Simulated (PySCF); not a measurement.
Geometry relaxation of GeH₄

System: GeH₄.
Method: PBE0/def2-TZVP, RKS, dispersion D4 (PySCF 2.14.0).

The atoms were displaced at random from an optimised geometry. Figures and captions count atoms from 1; the log counts them from 0 in places.

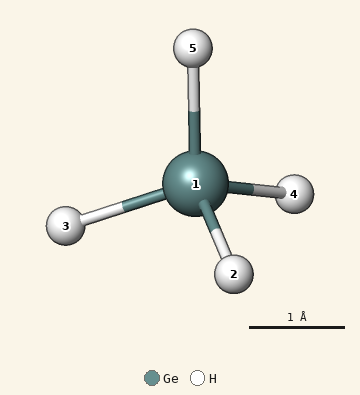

**Figure 1.** The structure as given in the input (ball-and-stick view, seen at a tilt; atoms are numbered from 1 in the order of the input). Sticks mark near contacts. Bond lengths as drawn: Ge–H 1.51 to 1.56 Å.

**Input (calc.py)**
```python
# [GeH4]
from pyscf import gto, dft
from pyscf.geomopt.geometric_solver import kernel as optimise

system = gto.M(
    atom='input.xyz',
    max_memory=1860,
    spin=0,
    verbose=3,
    basis='def2-tzvp',
)

mf = dft.RKS(system, xc='pbe0')
mf = mf.density_fit(auxbasis='def2-universal-jkfit')
mf.max_cycle = 100
mf.conv_tol = 1e-09
mf.disp = 'd4'
mf.grids.level = 4
converged, mol_eq = optimise(mf, maxsteps=100)
print('converged:', converged)
print(mol_eq.tostring())

mf.reset(mol_eq)
system = mol_eq
mf.kernel()
e_final = mf.e_tot
print(f'total energy: {e_final:.8f} hartree')
```

**File input.xyz**
```
5

Ge    -0.005983     0.019658    -0.015780
H      1.110573    -0.760181     0.644400
H     -1.191791    -0.019577     0.933081
H     -0.377770    -0.684563    -1.358932
H      0.453907     1.445126    -0.287873
```

Run on 1 thread of Arm Neoverse V2, 24 GiB of memory available, shared host.

Run as:
```bash
OMP_NUM_THREADS=1 python calc.py
```

**The program's output**
```
#|     Arguments passed to driver run_optimizer():      |#
customengine              <pyscf.geomopt.geometric_solver.PySCFEngine object>
maxiter                   100
----------------------------------------------------------
Custom engine selected.
Bonds will be generated from interatomic distances less than 1.20 times sum of covalent radii
15 internal coordinates being used (instead of 15 Cartesians)
Internal coordinate system (atoms numbered from 1):
Distance 1-2
Distance 1-3
Distance 1-4
Distance 1-5
Angle 2-1-3
Angle 2-1-4
Angle 2-1-5
Angle 3-1-4
Angle 3-1-5
Angle 4-1-5
Translation-X 1-5
Translation-Y 1-5
Translation-Z 1-5
Rotation-A 1-5
Rotation-B 1-5
Rotation-C 1-5
<class 'geometric.internal.Distance'> : 4
<class 'geometric.internal.Angle'> : 6
<class 'geometric.internal.TranslationX'> : 1
<class 'geometric.internal.TranslationY'> : 1
<class 'geometric.internal.TranslationZ'> : 1
<class 'geometric.internal.RotationA'> : 1
<class 'geometric.internal.RotationB'> : 1
<class 'geometric.internal.RotationC'> : 1
> ===== Optimization Info: ====
> Job type: Energy minimization
> Maximum number of optimization cycles: 100
> Initial / maximum trust radius (Angstrom): 0.100 / 0.300
> Convergence Criteria:
> Will converge when all 5 criteria are reached:
>  |Delta-E| < 1.00e-06
>  RMS-Grad  < 3.00e-04
>  Max-Grad  < 4.50e-04
>  RMS-Disp  < 1.20e-03
>  Max-Disp  < 1.80e-03
> === End Optimization Info ===

Geometry optimization cycle 1
Cartesian coordinates (Angstrom)
 Atom        New coordinates             dX        dY        dZ
  Ge  -0.005983   0.019658  -0.015780    0.000000  0.000000  0.000000
   H   1.110573  -0.760181   0.644400    0.000000  0.000000  0.000000
   H  -1.191791  -0.019577   0.933081    0.000000  0.000000  0.000000
   H  -0.377770  -0.684563  -1.358932    0.000000  0.000000  0.000000
   H   0.453907   1.445126  -0.287873    0.000000  0.000000  0.000000

WARN: Mole.unit (angstrom) is changed to Bohr

converged SCF energy = -2079.11904445764
--------------- DFRKS_Scanner gradients ---------------
         x                y                z
0 Ge     0.0030919831     0.0067860968     0.0110296452
1 H    -0.0069466308     0.0034906592    -0.0024544640
2 H     0.0053004248    -0.0019572619    -0.0019146697
3 H    -0.0014296250    -0.0045699406    -0.0070955633
4 H    -0.0000163356    -0.0037497832     0.0004348680
----------------------------------------------
cycle 1: E = -2079.11904446  dE = -2079.12  norm(grad) = 0.0191532
Step    0 : Gradient = 8.566e-03/1.331e-02 (rms/max) Energy = -2079.1190444576
Hessian Eigenvalues: 5.00000e-02 5.00000e-02 5.00000e-02 ... 1.60000e-01 1.60450e-01 1.62825e-01

Geometry optimization cycle 2
Cartesian coordinates (Angstrom)
 Atom        New coordinates             dX        dY        dZ
  Ge  -0.003953   0.006850  -0.018164    0.002030 -0.012808 -0.002384
   H   1.143681  -0.778032   0.642818    0.033108 -0.017851 -0.001582
   H  -1.217873  -0.007137   0.923887   -0.026082  0.012440 -0.009194
   H  -0.377123  -0.669199  -1.339318    0.000647  0.015364  0.019614
   H   0.444215   1.447994  -0.294318   -0.009692  0.002868 -0.006445
converged SCF energy = -2079.11971142479
--------------- DFRKS_Scanner gradients ---------------
         x                y                z
0 Ge    -0.0011462836     0.0015010485    -0.0021887012
1 H     0.0007877113    -0.0011856720     0.0007690816
2 H    -0.0004536529    -0.0008505241     0.0006718722
3 H     0.0005204341     0.0005543366     0.0013112351
4 H     0.0002914223    -0.0000192991    -0.0005636138
----------------------------------------------
cycle 2: E = -2079.11971142  dE = -0.000666967  norm(grad) = 0.00388025
Step    1 : Displace = 2.560e-02/3.765e-02 (rms/max) Trust = 1.000e-01 (=) Grad = 1.735e-03/2.891e-03 (rms/max) E (change) = -2079.1197114248 (-6.670e-04) Quality = 0.922
Hessian Eigenvalues: 5.00000e-02 5.00000e-02 5.00000e-02 ... 1.60095e-01 1.61230e-01 1.97099e-01

Geometry optimization cycle 3
Cartesian coordinates (Angstrom)
 Atom        New coordinates             dX        dY        dZ
  Ge  -0.002741   0.002527  -0.017225    0.001212 -0.004322  0.000939
   H   1.146207  -0.774907   0.641719    0.002526  0.003124 -0.001099
   H  -1.217109  -0.000878   0.921457    0.000764  0.006259 -0.002430
   H  -0.379196  -0.671944  -1.342912   -0.002073 -0.002744 -0.003594
   H   0.441804   1.445683  -0.288127   -0.002410 -0.002311  0.006191
converged SCF energy = -2079.11974911067
--------------- DFRKS_Scanner gradients ---------------
         x                y                z
0 Ge    -0.0002762780     0.0006971298    -0.0003191534
1 H     0.0001686820    -0.0003360292     0.0002572214
2 H    -0.0000507515    -0.0003094454     0.0001978471
3 H     0.0000686205     0.0000184527     0.0000567523
4 H     0.0000893285    -0.0000701525    -0.0001927893
----------------------------------------------
cycle 3: E = -2079.11974911  dE = -3.76859e-05  norm(grad) = 0.00103321
Step    2 : Displace = 5.626e-03/7.027e-03 (rms/max) Trust = 1.414e-01 (+) Grad = 4.621e-04/8.150e-04 (rms/max) E (change) = -2079.1197491107 (-3.769e-05) Quality = 1.278
Hessian Eigenvalues: 5.00000e-02 5.00000e-02 5.00000e-02 ... 1.60112e-01 1.61412e-01 1.87515e-01

Geometry optimization cycle 4
Cartesian coordinates (Angstrom)
 Atom        New coordinates             dX        dY        dZ
  Ge  -0.002162   0.000004  -0.016979    0.000580 -0.002524  0.000246
   H   1.148065  -0.773754   0.640402    0.001859  0.001153 -0.001317
   H  -1.217432   0.002626   0.919658   -0.000323  0.003505 -0.001799
   H  -0.379843  -0.672931  -1.343152   -0.000646 -0.000988 -0.000241
   H   0.440366   1.444540  -0.285008   -0.001438 -0.001143  0.003120
converged SCF energy = -2079.11975339687
--------------- DFRKS_Scanner gradients ---------------
         x                y                z
0 Ge     0.0000244957    -0.0000449196     0.0000249706
1 H    -0.0000527115     0.0000355345    -0.0000112341
2 H     0.0000301238    -0.0000068138    -0.0000120304
3 H     0.0000035776     0.0000323488     0.0000129562
4 H    -0.0000058943    -0.0000161578    -0.0000147838
----------------------------------------------
cycle 4: E = -2079.1197534  dE = -4.2862e-06  norm(grad) = 0.000101237
Step    3 : Displace = 2.948e-03/3.962e-03 (rms/max) Trust = 2.000e-01 (+) Grad = 4.527e-05/6.456e-05 (rms/max) E (change) = -2079.1197533969 (-4.286e-06) Quality = 0.996
Hessian Eigenvalues: 4.99999e-02 5.00000e-02 5.00000e-02 ... 1.60305e-01 1.61946e-01 1.91068e-01

Geometry optimization cycle 5
Cartesian coordinates (Angstrom)
 Atom        New coordinates             dX        dY        dZ
  Ge  -0.002178   0.000045  -0.016998   -0.000016  0.000041 -0.000019
   H   1.148255  -0.773833   0.640312    0.000190 -0.000079 -0.000090
   H  -1.217577   0.002755   0.919629   -0.000145  0.000128 -0.000030
   H  -0.379860  -0.673139  -1.343168   -0.000018 -0.000208 -0.000015
   H   0.440376   1.444657  -0.284847    0.000011  0.000117  0.000160
converged SCF energy = -2079.1197534296
--------------- DFRKS_Scanner gradients ---------------
         x                y                z
0 Ge     0.0000068023    -0.0000112318     0.0000107433
1 H    -0.0000024408     0.0000036515     0.0000056645
2 H     0.0000007275    -0.0000000560     0.0000027242
3 H    -0.0000043844     0.0000055694    -0.0000126438
4 H    -0.0000011134     0.0000020593    -0.0000066102
----------------------------------------------
cycle 5: E = -2079.11975343  dE = -3.27291e-08  norm(grad) = 2.46264e-05
```

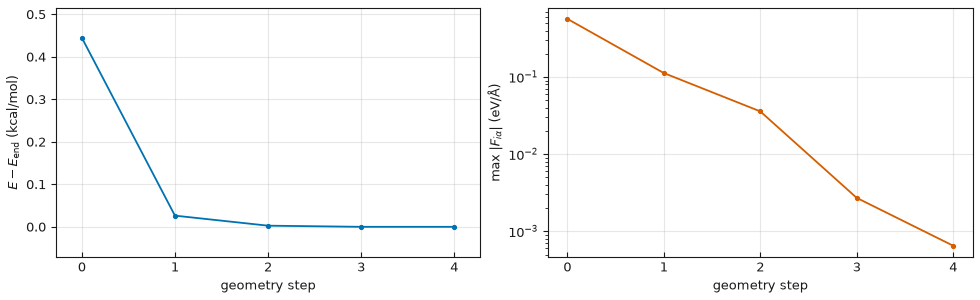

**Figure 2.** Progress of the relaxation, step by step (steps are counted from 0).

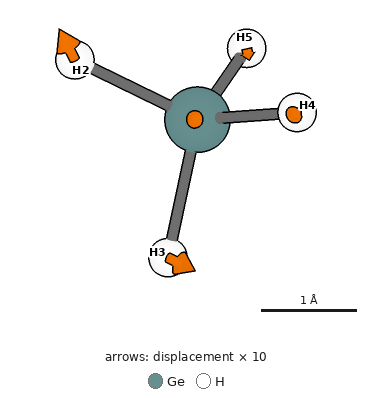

**Figure 3.** The starting structure with the displacements as orange arrows, magnified 10 times (ball-and-stick view, seen at a tilt). The two geometries are laid on each other by the best rigid fit. The largest move after the best rigid fit is that of H2, 0.040 Å. Largest moves by element: H 0.040 Å, Ge 0.020 Å. Among the contacts that change: Ge1–H4 1.561 → 1.534 Å, Ge1–H2 1.514 → 1.534 Å, Ge1–H3 1.519 → 1.534 Å. Among the angles that change: H2–Ge1–H3 106.9° → 109.5°, H3–Ge1–H5 111.8° → 109.5°. The energy falls by 0.44 kcal/mol in 4 geometry steps. Largest force component: 0.57 eV/Å at the start, 0.00065 eV/Å at the end. (Atoms are counted from 1 in the order of the input.)

```
Step    4 : Displace = 1.868e-04/2.213e-04 (rms/max) Trust = 2.828e-01 (+) Grad = 1.101e-05/1.697e-05 (rms/max) E (change) = -2079.1197534296 (-3.273e-08) Quality = 1.126
Hessian Eigenvalues: 4.99999e-02 5.00000e-02 5.00000e-02 ... 1.60305e-01 1.61946e-01 1.91068e-01
Converged! =D

converged: True
Ge         -0.00217805        0.00004522       -0.01699814
H           1.14825538       -0.77383299        0.64031207
H          -1.21757729        0.00275484        0.91962894
H          -0.37986049       -0.67313943       -1.34316753
H           0.44037641        1.44465749       -0.28484727
converged SCF energy = -2079.11975342961
total energy: -2079.11975343 hartree
```

**Trajectory as extended XYZ (Å, eV, eV/Å), 5 frames, from step=0 to step=4**
```
5
Properties=species:S:1:pos:R:3:forces:R:3 step=0 energy=-56575.71137
Ge   -0.0060    0.0197   -0.0158   -0.1590  -0.3490  -0.5672
H     1.1106   -0.7602    0.6444    0.3572  -0.1795   0.1262
H    -1.1918   -0.0196    0.9331   -0.2726   0.1006   0.0985
H    -0.3778   -0.6846   -1.3589    0.0735   0.2350   0.3649
H     0.4539    1.4451   -0.2879    0.0008   0.1928  -0.0224
5
Properties=species:S:1:pos:R:3:forces:R:3 step=1 energy=-56575.72952
Ge   -0.0040    0.0069   -0.0182    0.0589  -0.0772   0.1125
H     1.1437   -0.7780    0.6428   -0.0405   0.0610  -0.0395
H    -1.2179   -0.0071    0.9239    0.0233   0.0437  -0.0345
H    -0.3771   -0.6692   -1.3393   -0.0268  -0.0285  -0.0674
H     0.4442    1.4480   -0.2943   -0.0150   0.0010   0.0290
5
Properties=species:S:1:pos:R:3:forces:R:3 step=2 energy=-56575.73054
Ge   -0.0027    0.0025   -0.0172    0.0142  -0.0358   0.0164
H     1.1462   -0.7749    0.6417   -0.0087   0.0173  -0.0132
H    -1.2171   -0.0009    0.9215    0.0026   0.0159  -0.0102
H    -0.3792   -0.6719   -1.3429   -0.0035  -0.0009  -0.0029
H     0.4418    1.4457   -0.2881   -0.0046   0.0036   0.0099
5
Properties=species:S:1:pos:R:3:forces:R:3 step=3 energy=-56575.73066
Ge   -0.0022    0.0000   -0.0170   -0.0013   0.0023  -0.0013
H     1.1481   -0.7738    0.6404    0.0027  -0.0018   0.0006
H    -1.2174    0.0026    0.9197   -0.0015   0.0003   0.0006
H    -0.3798   -0.6729   -1.3432   -0.0002  -0.0017  -0.0007
H     0.4404    1.4445   -0.2850    0.0003   0.0008   0.0008
5
Properties=species:S:1:pos:R:3:forces:R:3 step=4 energy=-56575.73066
Ge   -0.0022    0.0000   -0.0170   -0.0003   0.0006  -0.0006
H     1.1483   -0.7738    0.6403    0.0001  -0.0002  -0.0003
H    -1.2176    0.0028    0.9196    0.0000   0.0000  -0.0001
H    -0.3799   -0.6731   -1.3432    0.0002  -0.0003   0.0006
H     0.4404    1.4447   -0.2848    0.0001  -0.0001   0.0003
```

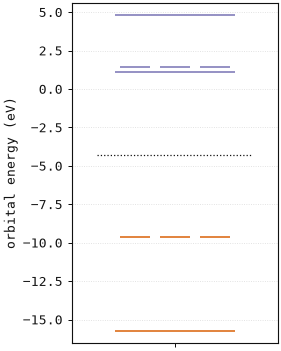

**Figure 4.** Orbital energies near the frontier; the dotted line parts filled from empty levels, and levels within 0.02 eV of each other stand side by side. Highest filled −9.66 eV, lowest empty 1.08 eV, 10.74 eV apart.

**Key numbers**

| quantity | value |
| --- | --- |
| outcome | converged |
| total energy | −2079.119753 hartree |
| dispersion energy | −0.001296 hartree |
| basis functions | 72 |
| HOMO | −9.66 eV |
| LUMO | 1.08 eV |
| dipole moment | 0.00 D |
| wall time | 24 s |
| peak memory | 0.73 GiB |
